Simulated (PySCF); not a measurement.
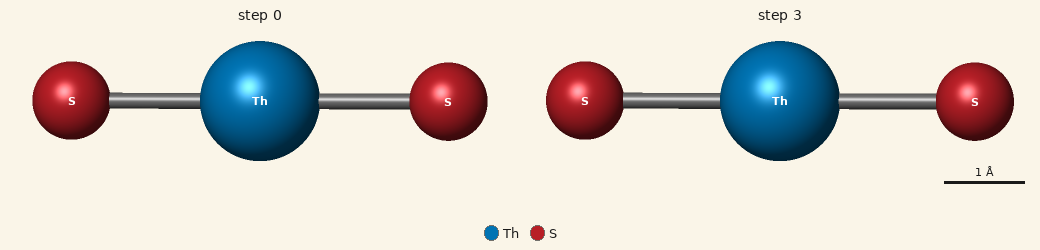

The structure of ThS₂ before (left) and after (right) a relaxation, at one scale.

Style: ball-and-stick. Shown face on.

Method: RKS BP86, Th Stuttgart RSC 1997 with ECP60, S def2-SVP; non-relativistic Hamiltonian with scalar-relativistic core potentials; density fitting in PySCF. (symmetry kept (D∞h))

Question: What changed between the two?

Answer: The energy falls by 0.141 eV in 3 geometry steps. The largest force component goes from 1.8 to 0.00084 eV/Å. The largest moves after the best rigid fit, 0.080 Å, are those of S atoms. Th stays in place. Some distances before and after: S–Th 2.379 → 2.459 Å.

Time and hardware: the PySCF run behind this (3 atoms in its input) took 19 s (wall time) on 2 threads of Arm Neoverse V2. The host was shared, so the time is rough.
